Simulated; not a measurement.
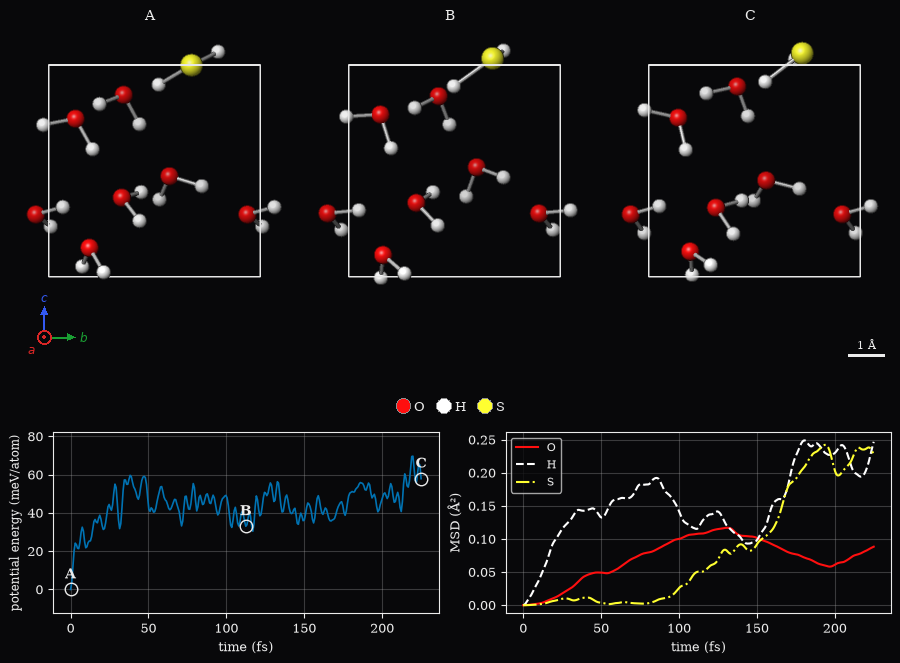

First-principles dynamics of a periodic cell with 6 H2O + 1 SH2 at 1.093 g/cm³, 225 fs long. Frames (A at 0 fs, B at 112 fs, C at 225 fs) and the history of the run. The picture is a ball-and-stick view of the simulation cell, seen along the a axis.

Theory: DFT PBE, scalar-relativistic, plane waves, PAW. Settings: plane-wave cutoff 420 eV; k-point mesh 1 × 1 × 1; Fermi-Dirac smearing 0.02 eV; low-accuracy preset; Langevin thermostat (NVT); set temperature 400 K; time step 0.75 fs; friction 0.02 per fs.

### What do the frames and curves show?

Over the second half the temperature averages 370 K (spread ±81 K). The potential energy in the second half lies on average 46.6 meV per atom above the first frame. Root-mean-square distances from the starting positions over the second half, with the common drift of all atoms taken out: H 0.42 Å, S 0.39 Å, O 0.30 Å. The heavy atoms stay within a fraction of a molecule's size of their starting places; so short a run doesn't tell a liquid from a solid.

Limits of the set-up: the program's low-accuracy preset was used; the periodic images lie only 6.0 Å apart, so the values are limited by the cell's size.

Timing: the PBE dynamics run behind this (21 atoms in its input) took 4.9 min on one thread of Arm Neoverse V2. Command: `dft run input.yaml --threads 1 --pin off --max-ram 3072MiB --backend cpu --events-out ev --progress --plain --runs-dir out`. The host was shared with other jobs. The program was a development build.
